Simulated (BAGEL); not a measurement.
**One shape, several levels: CH4MgOS (SMILES C[S][Mg][OH])**

Aim: a comparison of 3 runs (B3LYP/6-31G*, PBE0/6-31G*, RI-MP2/6-31G*) of CH4MgOS. 

The calculation is run with BAGEL 1.2.2.

1 further run of the same task is left out (set aside as unsound or not needed).

## 1. Starting point

CH4MgOS: 8 atoms, total charge 0, spin state singlet. As SMILES, `C[S][Mg][OH]`. Geometry: relaxed at PBE0-D4/def2-TZVP.

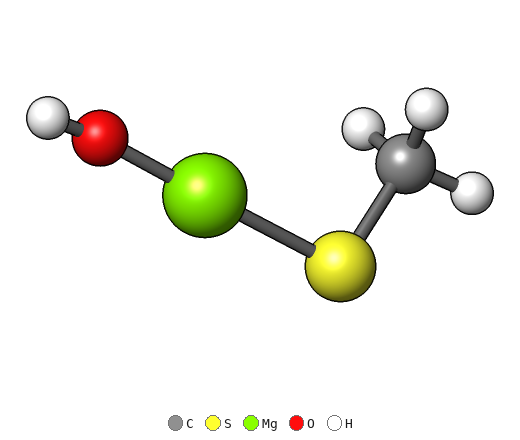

Viewed from a chosen angle; carbon grey, sulfur yellow, magnesium green, oxygen red, hydrogen white.

## 2. The energy at B3LYP/6-31G(d) (density fitting with qzvpp-jkfit, spherical functions) (run 1)

input.json reads:

```json
{ "bagel": [

{
  "title": "molecule",
  "basis": "6-31gs.json",
  "df_basis": "qzvpp-jkfit",
  "angstrom": "true",
  "geometry": [
    { "atom": "C", "xyz": [    0.184300,    1.694600,   -0.390800 ] },
    { "atom": "S", "xyz": [    1.379800,    0.563900,    0.403700 ] },
    { "atom": "Mg", "xyz": [    0.267900,   -1.428900,    0.459000 ] },
    { "atom": "O", "xyz": [   -0.610800,   -2.953200,    0.445100 ] },
    { "atom": "H", "xyz": [    0.659700,    2.674200,   -0.439800 ] },
    { "atom": "H", "xyz": [   -0.057200,    1.383700,   -1.407000 ] },
    { "atom": "H", "xyz": [   -0.733200,    1.792000,    0.189300 ] },
    { "atom": "H", "xyz": [   -0.998300,   -3.783400,    0.684700 ] }
  ]
},
{
  "title": "ks",
  "xc_func": "b3lyp"
},
{
  "title": "print",
  "file": "orbitals.molden",
  "orbitals": "true"
}

]}
```

The basis set 6-31G* is read from a file made from the Basis Set Exchange's data (not shown).

Launch:

```console
BAGEL_NUM_THREADS=1 BAGEL input.json > input.out
```

The program printed:

```text
* using 1 threads per process

  ===============================================================
  ===============================================================

  *** Geometry ***

  { "atom" : "C", "xyz" : [      0.348277,      3.202330,     -0.738505 ] },
  { "atom" : "S", "xyz" : [      2.607444,      1.065617,      0.762882 ] },
  { "atom" : "Mg", "xyz" : [      0.506258,     -2.700230,      0.867384 ] },
  { "atom" : "O", "xyz" : [     -1.154245,     -5.580739,      0.841117 ] },
  { "atom" : "H", "xyz" : [      1.246652,      5.053506,     -0.831102 ] },
  { "atom" : "H", "xyz" : [     -0.108092,      2.614814,     -2.658845 ] },
  { "atom" : "H", "xyz" : [     -1.385547,      3.386389,      0.357725 ] },
  { "atom" : "H", "xyz" : [     -1.886514,     -7.149590,      1.293895 ] },

  Number of auxiliary basis functions:      464

  Since a DF basis is specified, we compute 2- and 3-index integrals:
    o Being stored without compression. Storage requirement is 0.019 GB

  Number of basis functions:       72
  Number of electrons      :       46

    * METHOD: MOLECULE                             0.20

  *** Kohn-Sham DFT ***

    * Removing 13900 points whose weight is below 1.00e-10
    * Grid points: 105348

  === Nuclear Repulsion ===
   172.2333816318

       - DIIS with orbital gradients will be used.

  === KS iteration (b3lyp / 6-31gs.json) ===
      0       -664.99076726          0.11250892           0.26
      1       -602.20653775          0.17495513           0.25
      2       -642.57471332          0.07294873           0.27
      3       -653.36443583          0.11106483           0.25
      4       -695.55965450          0.11594956           0.25
      5       -700.46269755          0.10508566           0.25
[... 15 lines of this table left out ...]
     21       -714.07339554          0.00000001           0.27
     22       -714.07339554          0.00000001           0.27
    * SCF iteration converged.

    * Permanent dipole moment:
           (    0.619873,     0.290070,     0.036067) a.u.

    * METHOD: KS                                   6.54

    * METHOD: PRINT                                0.01

  ===============================================================
```

It took 7.2 s on 1 thread of Arm Neoverse V2, shared host; peak memory 0.38 GiB.

## 3. The energy at PBE0/6-31G(d) (density fitting with qzvpp-jkfit, spherical functions) (run 2)

job.json reads:

```json
{ "bagel": [

{
  "title": "molecule",
  "basis": "6-31gs.json",
  "df_basis": "qzvpp-jkfit",
  "angstrom": "true",
  "geometry": [
    { "atom": "C", "xyz": [    0.184300,    1.694600,   -0.390800 ] },
    { "atom": "S", "xyz": [    1.379800,    0.563900,    0.403700 ] },
    { "atom": "Mg", "xyz": [    0.267900,   -1.428900,    0.459000 ] },
    { "atom": "O", "xyz": [   -0.610800,   -2.953200,    0.445100 ] },
    { "atom": "H", "xyz": [    0.659700,    2.674200,   -0.439800 ] },
    { "atom": "H", "xyz": [   -0.057200,    1.383700,   -1.407000 ] },
    { "atom": "H", "xyz": [   -0.733200,    1.792000,    0.189300 ] },
    { "atom": "H", "xyz": [   -0.998300,   -3.783400,    0.684700 ] }
  ]
},
{
  "title": "ks",
  "xc_func": "pbe0"
},
{
  "title": "print",
  "file": "orbitals.molden",
  "orbitals": "true"
}

]}
```

The basis set 6-31G* is read from a file made from the Basis Set Exchange's data (not shown).

Launch:

```console
BAGEL_NUM_THREADS=1 BAGEL job.json > job.out
```

The program printed:

```text
* using 1 threads per process

  ===============================================================
  ===============================================================

  *** Geometry ***

  { "atom" : "C", "xyz" : [      0.348277,      3.202330,     -0.738505 ] },
  { "atom" : "S", "xyz" : [      2.607444,      1.065617,      0.762882 ] },
  { "atom" : "Mg", "xyz" : [      0.506258,     -2.700230,      0.867384 ] },
  { "atom" : "O", "xyz" : [     -1.154245,     -5.580739,      0.841117 ] },
  { "atom" : "H", "xyz" : [      1.246652,      5.053506,     -0.831102 ] },
  { "atom" : "H", "xyz" : [     -0.108092,      2.614814,     -2.658845 ] },
  { "atom" : "H", "xyz" : [     -1.385547,      3.386389,      0.357725 ] },
  { "atom" : "H", "xyz" : [     -1.886514,     -7.149590,      1.293895 ] },

  Number of auxiliary basis functions:      464

  Since a DF basis is specified, we compute 2- and 3-index integrals:
    o Being stored without compression. Storage requirement is 0.019 GB

  Number of basis functions:       72
  Number of electrons      :       46

    * METHOD: MOLECULE                             0.19

  *** Kohn-Sham DFT ***

    * Removing 13900 points whose weight is below 1.00e-10
    * Grid points: 105348

  === Nuclear Repulsion ===
   172.2333816318

       - DIIS with orbital gradients will be used.

  === KS iteration (pbe0 / 6-31gs.json) ===
      0       -664.70412471          0.11213099           0.25
      1       -602.60181060          0.17300672           0.25
      2       -642.34643876          0.07310707           0.27
      3       -653.60147392          0.11305011           0.24
      4       -695.57717493          0.11423619           0.24
      5       -701.07533211          0.09760589           0.26
[... 17 lines of this table left out ...]
     23       -713.65901468          0.00000002           0.24
     24       -713.65901468          0.00000000           0.25
    * SCF iteration converged.

    * Permanent dipole moment:
           (    0.635961,     0.297208,     0.038143) a.u.

    * METHOD: KS                                   6.72

    * METHOD: PRINT                                0.01

  ===============================================================
```

Run time: 7.2 s. Hardware: 1 thread of Arm Neoverse V2, shared host; peak memory 0.38 GiB.

## 4. The energy at RI-MP2/6-31G(d) (density fitting with qzvpp-jkfit, spherical functions) (run 3)

input.json, as its differences from that of step 2:

```diff
@@ -6,3 +6,3 @@
   "df_basis": "qzvpp-jkfit",
-  "angstrom": "true",
+  "angstrom": true,
   "geometry": [
@@ -18,11 +18,4 @@
 },
-{
-  "title": "ks",
-  "xc_func": "b3lyp"
-},
-{
-  "title": "print",
-  "file": "orbitals.molden",
-  "orbitals": "true"
-}
+{ "title": "hf" },
+{ "title": "mp2", "ncore": 8 }
```

The basis set 6-31G* is read from a file made from the Basis Set Exchange's data (not shown).

Launch:

```console
BAGEL_NUM_THREADS=1 BAGEL input.json > input.out
```

The program printed:

```text
* using 1 threads per process

  ===============================================================
  ===============================================================

  *** Geometry ***

  { "atom" : "C", "xyz" : [      0.348277,      3.202330,     -0.738505 ] },
  { "atom" : "S", "xyz" : [      2.607444,      1.065617,      0.762882 ] },
  { "atom" : "Mg", "xyz" : [      0.506258,     -2.700230,      0.867384 ] },
  { "atom" : "O", "xyz" : [     -1.154245,     -5.580739,      0.841117 ] },
  { "atom" : "H", "xyz" : [      1.246652,      5.053506,     -0.831102 ] },
  { "atom" : "H", "xyz" : [     -0.108092,      2.614814,     -2.658845 ] },
  { "atom" : "H", "xyz" : [     -1.385547,      3.386389,      0.357725 ] },
  { "atom" : "H", "xyz" : [     -1.886514,     -7.149590,      1.293895 ] },

  Number of auxiliary basis functions:      464

  Since a DF basis is specified, we compute 2- and 3-index integrals:
    o Being stored without compression. Storage requirement is 0.019 GB

  Number of basis functions:       72
  Number of electrons      :       46

    * METHOD: MOLECULE                             0.19

  *** RHF ***

  === Nuclear Repulsion ===
   172.2333816318

      * DIIS with orbital gradients will be used.

  === RHF iteration (6-31gs.json) ===
      0       -712.00896254          0.02341228           0.05
      1       -712.13750949          0.01670490           0.04
      2       -712.23288319          0.00151357           0.04
      3       -712.23449568          0.00040443           0.04
      4       -712.23462772          0.00013404           0.04
      5       -712.23465291          0.00004775           0.04
      6       -712.23465666          0.00001480           0.04
      7       -712.23465701          0.00000332           0.04
      8       -712.23465702          0.00000098           0.04
      9       -712.23465702          0.00000042           0.04
     10       -712.23465702          0.00000014           0.04
     11       -712.23465702          0.00000004           0.04
     12       -712.23465702          0.00000001           0.04
     13       -712.23465702          0.00000001           0.08
    * SCF iteration converged.

    * Permanent dipole moment:
           (    0.655144,     0.356444,     0.007586) a.u.

    * METHOD: HF                                   0.77

  *** RHF ***

  === Nuclear Repulsion ===
   172.2333816318

      * DIIS with orbital gradients will be used.

  === RHF iteration (6-31gs.json) ===
      0       -712.23465702          0.00000000           0.04
    * SCF iteration converged.

    * Permanent dipole moment:
           (    0.655144,     0.356444,     0.007586) a.u.

  === DF-MP2 calculation ===

    * freezing 8 orbitals
    * 3-index integral transformation done
    * assembly done

      MP2 correlation energy:   -0.4643523105      0.03

      MP2 total energy:       -712.6990093285

    * METHOD: MP2                                  0.16

  ===============================================================
```

Wall time 1.4 s (1 thread of Arm Neoverse V2, shared host); peak memory 0.094 GiB.

## 5. The series

```
run                                                                  level  frozen core orbitals  energy (Eh)  dipole moment (D)  HOMO energy (eV)  LUMO energy (eV)  wall time
  1   B3LYP/6-31G* (density fitting with qzvpp-jkfit, spherical functions)                     –  -714.073396               1.74             -6.07             -1.23      7.2 s
  2    PBE0/6-31G* (density fitting with qzvpp-jkfit, spherical functions)                     –  -713.659015               1.79             -6.34             -0.95      7.2 s
  3  RI-MP2/6-31G* (density fitting with qzvpp-jkfit, spherical functions)                     8  -712.699009                  –                 –                 –      1.4 s
```

## 6. What came out

```
                                          quantity          value
                               run 3: total energy  -712.69901 Eh
run 3: correlation energy (8 core orbitals frozen)     -464.4 mEh
```

**Reading.** Totals of different functionals can't be ranked against each other. All runs together took 16 s, the longest 7.2 s.
